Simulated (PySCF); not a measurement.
## Electronic structure of C$_{5}$H$_{10}$AlN in real space

| atom | x (Å) | y (Å) | z (Å) |
| --- | --- | --- | --- |
| C | 0.0222 | 0.5064 | 2.7480 |
| N | 0.6572 | 0.4538 | 1.7976 |
| Al | 1.0401 | -0.3603 | 0.0078 |
| C | 2.4850 | 0.6565 | -0.9062 |
| C | -0.8973 | -0.2107 | -0.5165 |
| C | -1.2066 | 0.3653 | -1.6783 |
| C | -1.9672 | -0.8942 | 0.2954 |
| H | -0.5624 | 0.5667 | 3.6280 |
| H | 1.3734 | -1.7116 | 0.7266 |
| H | 2.4772 | 1.7323 | -0.6956 |
| H | 2.4477 | 0.5617 | -1.9981 |
| H | 3.4745 | 0.2933 | -0.6042 |
| H | -0.4503 | 0.8706 | -2.2632 |
| H | -2.2069 | 0.3749 | -2.0990 |
| H | -1.5747 | -1.8230 | 0.7135 |
| H | -2.2626 | -0.2550 | 1.1305 |
| H | -2.8564 | -1.1147 | -0.2964 |

Geometry: GFN2-xTB.

Theory: PySCF 2.14.0, PBE0/pcSseg-1, SCF density, gas phase, non-relativistic.

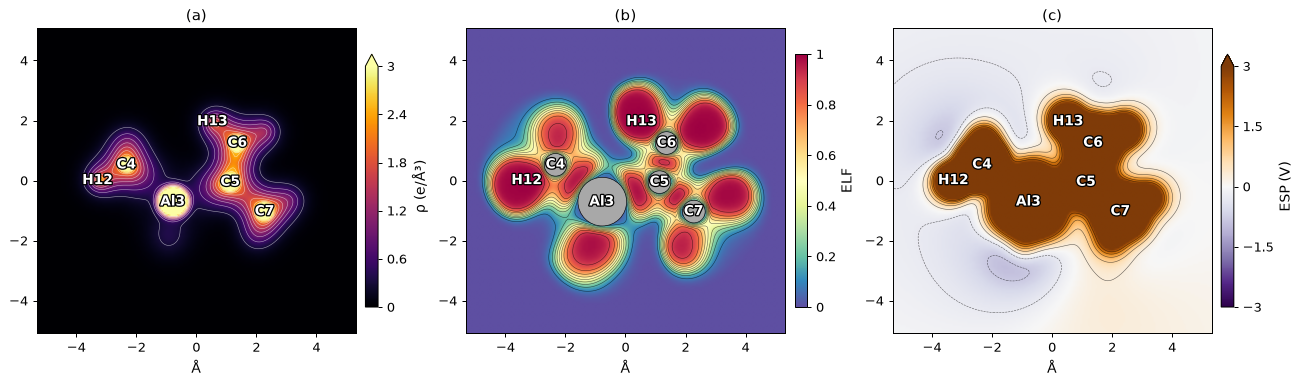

Figure 1. (a) electron density; (b) electron localisation function; (c) electrostatic potential on the plane of atoms Al3, C5 and C7. Grey discs cover the atomic cores in the ELF map.

**What does the map show?**

The plane passes through Al, C and H nuclei. C–C (1.33 Å): ρ at the midpoint is about 2.3 e/Å³; the ELF peaks at about 0.90 between the atoms; a multiple bond. C–Al (1.99 Å): ρ is about 0.68 e/Å³ halfway; the ELF peaks at about 0.95 between the atoms; a polar covalent bond. C–H (1.08 Å): the density is about 2 e/Å³ at the midpoint; the ELF climbs to about 1 towards the hydrogen, as it does in any bond to H (an ordinary covalent bond to hydrogen). C–C (1.51 Å): ρ at the midpoint is about 1.7 e/Å³; the ELF peaks at about 0.95 between the atoms (localised, covalent bonding). In this plane, outside the dense part of the molecule, the potential is most negative (−0.9 V) near H9, which lies off the plane.

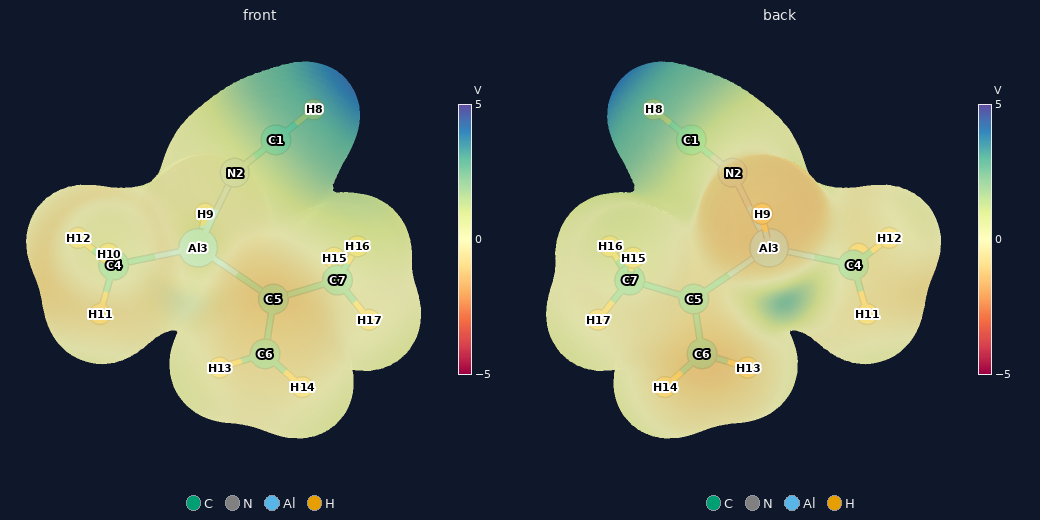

Figure 2. The molecular electrostatic potential painted on the density surface at 0.004 e/bohr³, seen from the front and from behind; red is negative and blue positive.

**Where is the surface potential most negative and most positive?**

The most negative region (about −1.3 V, or −30 kcal/mol for a unit charge) lies over C5, C6 and H9, the most positive (about +4.1 V, or +95 kcal/mol for a unit charge) over H8.

**How polar is the molecule by this calculation?**

Its dipole moment is 5.54 D.

The PBE0/pcSseg-1 NMR shielding run behind this (17 atoms in its input) took 68 s (wall time) on one thread of Intel Xeon at 2.7 GHz, with a peak memory of 0.81 GiB. The host was shared with other jobs, which can slow a run.
